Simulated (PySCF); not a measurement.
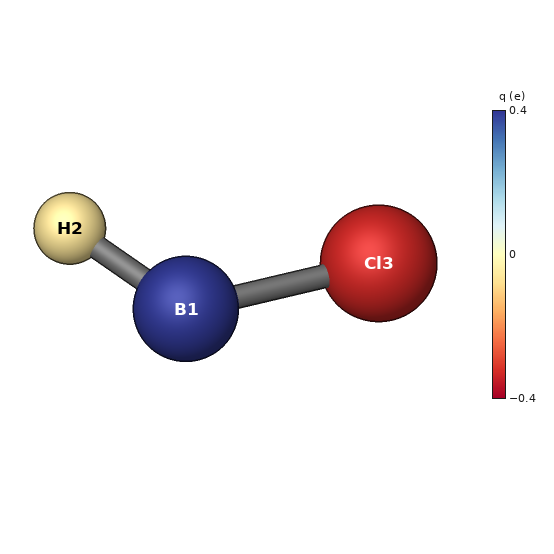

Atoms are coloured by their atomic polar tensor charges. The species is neutral and a spin doublet. The geometry was computed by an optimisation with PBE0/def2-TZVP. Properties computed with UKS-based PBE0, B def2-TZVP, H def2-TZVP, Cl def2-TZVP; non-relativistic; density fitting (PySCF 2.14.0).

List the atomic polar tensor charges.

```
atom  value (e)
  B1       0.39
  H2      −0.06
 Cl3      −0.33
```

Time and hardware: the PySCF run behind this (3 atoms in its input) took 28 s of wall time on 2 threads of Arm Neoverse N1. The host was shared, so the time is rough.
